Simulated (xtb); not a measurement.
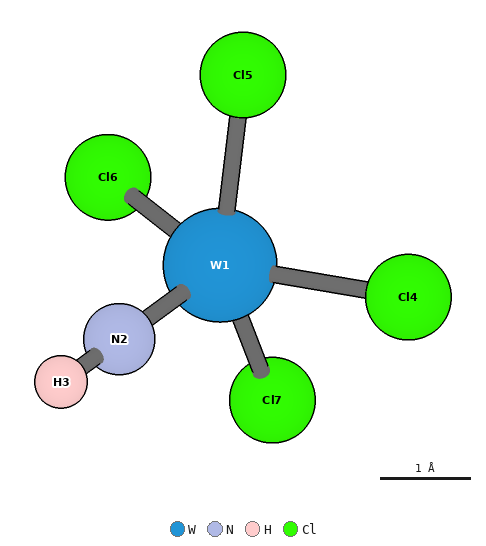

Figure 1. The structure as given in the input (ball-and-stick view, seen at a tilt; atoms are numbered from 1 in the order of the input). Sticks mark near contacts. Bond lengths as drawn: Cl–W 2.28 Å, H–N 1.02 Å and N–W 1.76 Å.

Frequency calculation, with input and output: WNHCl₄ (part 1 of 2)

System: WNHCl₄ (W(NH)Cl4), SMILES [NH]=[W]([Cl])([Cl])([Cl])[Cl].
Method: GFN2-xTB (xtb 6.7.1).

The geometry was optimised with GFN2-xTB.

**Input file (geom.xyz)**
```
7
start
W     -0.00305    -0.00099    -0.27111
N      0.01686     0.00613     1.49283
H      0.02883     0.01078     2.51199
Cl     2.16744     0.00795    -0.96267
Cl    -0.02321     2.17818    -0.93833
Cl    -2.18875    -0.01625    -0.91272
Cl     0.00190    -2.18580    -0.91998
```

**File xtb.inp**
```
$chrg 0
$spin 0
$symmetry
   desy=0.1
$end
```

Launch command:
```bash
xtb geom.xyz --gfn 2 --hess --input xtb.inp > out.txt 2> xtb.err
```

**What the program printed**
```
* xtb version 6.7.1
   ID    Z sym.   atoms
    1   74 W      1
    2    7 N      2
    3    1 H      3
    4   17 Cl     4-7

           -------------------------------------------------
          |                Calculation Setup                |
           -------------------------------------------------

          program call               : xtb geom.xyz --gfn 2 --hess --input xtb.inp
          coordinate file            : geom.xyz
          omp threads                :                     1

           -------------------------------------------------
          |                 G F N 2 - x T B                 |
           -------------------------------------------------

      * Hamiltonian:
        H0-scaling (s, p, d)           1.850000    2.230000    2.230000
        zeta-weighting                 0.500000
      * Dispersion:
        s8                             2.700000
        a1                             0.520000
        a2                             5.000000
        s9                             5.000000
      * Repulsion:
        kExp                           1.500000    1.000000
        rExp                           1.000000
      * Coulomb:
        alpha                          2.000000
        third order                    shell-resolved
        anisotropic                    true
        a3                             3.000000
        a5                             4.000000
        cn-shift                       1.200000
        cn-exp                         4.000000
        max-rad                        5.000000

          ...................................................
          :                      SETUP                      :
          :.................................................:
          :  # basis functions                  55          :
          :  # atomic orbitals                  50          :
          :  # shells                           18          :
          :  # electrons                        40          :
          :  max. iterations                   250          :
          :  Hamiltonian                  GFN2-xTB          :
          :  restarted?                      false          :
          :  GBSA solvation                  false          :
          :  PC potential                    false          :
          :  electronic temp.          300.0000000     K    :
          :  accuracy                    1.0000000          :
          :  -> integral cutoff          0.2500000E+02      :
          :  -> integral neglect         0.1000000E-07      :
          :  -> SCF convergence          0.1000000E-05 Eh   :
          :  -> wf. convergence          0.1000000E-03 e    :
          :  Broyden damping             0.4000000          :
          :  net charge                          0          :
          :  unpaired electrons                  0          :
          ...................................................

 iter      E             dE          RMSdq      gap      omega  full diag
   1    -16.6255771 -0.166256E+02  0.301E+01    0.08       0.0  T
   2    -16.5911074  0.344697E-01  0.417E+01    9.25       1.0  T
   3    -21.0675425 -0.447644E+01  0.256E+01    5.01       1.0  T
   4    -24.2026355 -0.313509E+01  0.127E+01    2.11       1.0  T
   5    -22.8269567  0.137568E+01  0.243E+01    2.93       1.0  T
   6    -21.8277904  0.999166E+00  0.307E+01    4.11       1.0  T
   7    -23.2489718 -0.142118E+01  0.215E+01    2.61       1.0  T
   8    -23.3468154 -0.978436E-01  0.210E+01    2.42       1.0  T
   9    -23.4470046 -0.100189E+00  0.198E+01    2.19       1.0  T
  10    -24.3260077 -0.879003E+00  0.193E+00    1.64       1.0  T
  11    -24.3431057 -0.170980E-01  0.125E+00    1.78       1.0  T
  12    -24.3340655  0.904018E-02  0.243E+00    2.10       1.0  T
  13    -24.3264641  0.760144E-02  0.301E+00    2.20       1.0  T
  14    -24.3435429 -0.170789E-01  0.164E+00    2.16       1.0  T
  15    -24.3507103 -0.716737E-02  0.286E-01    2.09       1.0  T
  16    -24.3509356 -0.225284E-03  0.176E-01    2.07       1.0  T
  17    -24.3509604 -0.248397E-04  0.997E-02    2.07       1.0  T
  18    -24.3509439  0.165035E-04  0.105E-01    2.08       1.0  T
  19    -24.3509297  0.141813E-04  0.137E-01    2.08       1.0  T
  20    -24.3509500 -0.202587E-04  0.983E-02    2.08       1.0  T
  21    -24.3509711 -0.210766E-04  0.136E-02    2.08       2.8  T
  22    -24.3509715 -0.408111E-06  0.394E-03    2.08       9.6  T
  23    -24.3509715 -0.296364E-07  0.238E-03    2.08      15.9  T
  24    -24.3509715 -0.113792E-07  0.113E-03    2.08      33.6  T
  25    -24.3509715 -0.107737E-08  0.883E-04    2.08      42.8  T
  26    -24.3509715 -0.109264E-08  0.604E-04    2.08      62.6  T

   *** convergence criteria satisfied after 26 iterations ***

         #    Occupation            Energy/Eh            Energy/eV
      -------------------------------------------------------------
         1        2.0000           -1.1464746             -31.1972
       ...           ...                  ...                  ...
        14        2.0000           -0.4764300             -12.9643
        15        2.0000           -0.4519729             -12.2988
        16        2.0000           -0.4505551             -12.2602
        17        2.0000           -0.4504214             -12.2566
        18        2.0000           -0.4432360             -12.0611
        19        2.0000           -0.4372950             -11.8994
        20        2.0000           -0.4372653             -11.8986 (HOMO)
        21                         -0.3608133              -9.8182 (LUMO)
        22                         -0.2956263              -8.0444
        23                         -0.2951889              -8.0325
        24                         -0.2502412              -6.8094
        25                         -0.1796894              -4.8896
       ...                                ...                  ...
        50                          1.1420239              31.0761
      -------------------------------------------------------------
                  HL-Gap            0.0764521 Eh            2.0804 eV
             Fermi-level           -0.3990393 Eh          -10.8584 eV

 SCC (total)                   0 d,  0 h,  0 min,  0.052 sec
 SCC setup                      ...        0 min,  0.000 sec (  0.271%)
 Dispersion                     ...        0 min,  0.000 sec (  0.087%)
 classical contributions        ...        0 min,  0.000 sec (  0.033%)
 integral evaluation            ...        0 min,  0.005 sec (  9.199%)
 iterations                     ...        0 min,  0.037 sec ( 70.437%)
 molecular gradient             ...        0 min,  0.010 sec ( 19.402%)
 printout                       ...        0 min,  0.000 sec (  0.526%)

         :::::::::::::::::::::::::::::::::::::::::::::::::::::
         ::                     SUMMARY                     ::
         :::::::::::::::::::::::::::::::::::::::::::::::::::::
         :: total energy             -24.292390138262 Eh    ::
         :: gradient norm              0.000091865138 Eh/a0 ::
         :: HOMO-LUMO gap              2.080366701056 eV    ::
         ::.................................................::
         :: SCC energy               -24.350957236058 Eh    ::
         :: -> isotropic ES           -0.005355289011 Eh    ::
         :: -> anisotropic ES         -0.000002681450 Eh    ::
         :: -> anisotropic XC          0.002027811088 Eh    ::
         :: -> dispersion             -0.009959744726 Eh    ::
         :: repulsion energy           0.058567097796 Eh    ::
         :: add. restraining           0.000000000000 Eh    ::
         :: total charge               0.000000000000 e     ::
         :::::::::::::::::::::::::::::::::::::::::::::::::::::

           -------------------------------------------------
          |                Numerical Hessian                |
           -------------------------------------------------
step length          :   0.00500
SCC accuracy         :   0.30000
Hessian scale factor :   1.00000
frozen atoms in %    :   0.00000    0
RMS gradient         :   0.00009
estimated CPU  time      0.02 min

writing file <hessian>.

 projected vibrational frequencies (cm⁻¹)
eigval :       -0.00    -0.00     0.00     0.00     0.00     0.00
eigval :       30.30   137.96   149.82   150.19   166.50   167.46
eigval :      210.27   220.69   279.83   280.36   304.93   575.20
eigval :      575.31   951.53  3352.93
           -------------------------------------------------
          |                Property Printout                |
           -------------------------------------------------

    * Orbital Energies and Occupations
```

The xtb run behind this (7 atoms in its input) took 1.3 s of wall time on one thread of Intel Xeon at 2.5 GHz (Skylake/Cascade Lake). The host was shared with other jobs.
